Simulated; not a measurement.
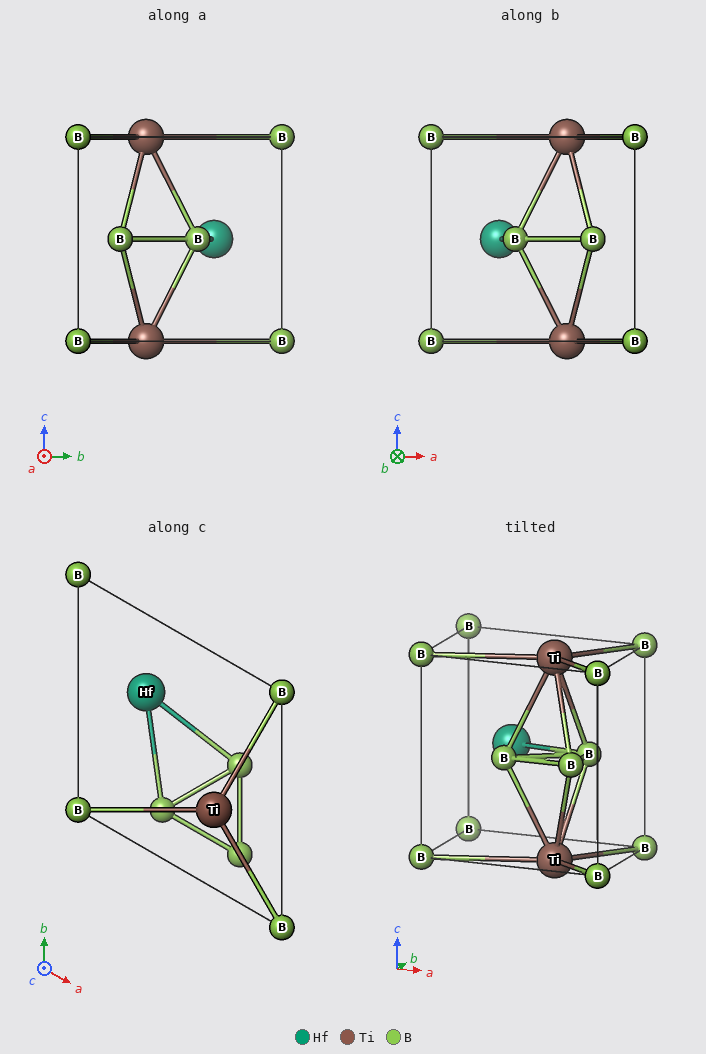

Ball-and-stick model, viewed along the a axis, along the b axis, along the c axis and slightly off an axis. One conventional unit cell is framed, with atoms on its boundary repeated.

Lattice parameters: a = 4.5516 Å, b = 4.5516 Å, c = 3.9498 Å, α = 90.000°, β = 90.000°, γ = 120.000°.

Reconstruct the structure as a CIF in P1 with every atom of the cell, with free fractional coordinates to two decimals.

```cif
data_structure
_symmetry_space_group_name_H-M 'P 1'
_symmetry_Int_Tables_number 1
_cell_length_a 4.5516
_cell_length_b 4.5516
_cell_length_c 3.9498
_cell_angle_alpha 90.000
_cell_angle_beta 90.000
_cell_angle_gamma 120.000
_cell_volume 70.87
loop_
_atom_site_label
_atom_site_type_symbol
_atom_site_fract_x
_atom_site_fract_y
_atom_site_fract_z
_atom_site_occupancy
Hf1 Hf 0.3333 0.6667 0.50 1
Ti1 Ti 0.6667 0.3333 0.00 1
B1 B 0.41 0.21 0.50 1
B2 B 0.79 0.21 0.50 1
B3 B 0.79 0.59 0.50 1
B4 B 0.00 0.00 0.00 1
```

Source of the structure: a random cell made by a generator, so it need not be a real form of the compound. Earlier steps of the study, as a rule a relaxation of our own, may have changed the cell and positions, so they can lie some per cent off the listed ones. It went into a calculation with the program.

The PBE single point behind this (12 atoms in its input) needed 20 s on one thread of Intel Xeon 6975P-C (Granite Rapids), with a peak memory of 0.64 GiB. Command: `dft run input.yaml --threads 1 --pin off --max-ram 2560MiB --backend cpu --events-out ev --progress --plain --runs-dir out`. The host was shared with other jobs. The program was a development build.
